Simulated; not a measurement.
# States layer by layer in Nb(111)

The density of states of Nb(111), projected onto the atoms of each layer (PBEsol, 12 × 12 k-points in the plane). Symbols along the top name the layers, the dashed line is the Fermi level. The brightest or darkest 1 % of values share one colour.

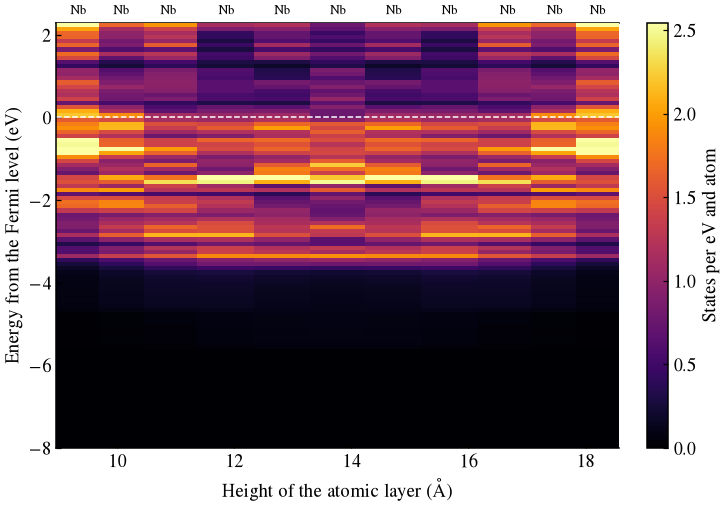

Within 1 eV of the Fermi level the lowest layer holds 1.82 states per eV and atom, the topmost 1.82 and the middle one 1.09. Of the filled states down to −8 eV, those at the surface spread less (root-mean-square width 1.02 eV) than those in the middle (1.17 eV), as atoms with fewer neighbours have narrower bands. Only some of the empty bands were computed, so the map stops below the last of them and may lack states near its top.

Cost of the run (SCF, bands and DOS, PBEsol, Nb, 11 atoms, k-mesh 12×12×1, cutoff 420 eV): 2.1 min of wall time on 4 threads of Intel Xeon Platinum 8375C at 2.90GHz (Ice Lake), shared host.
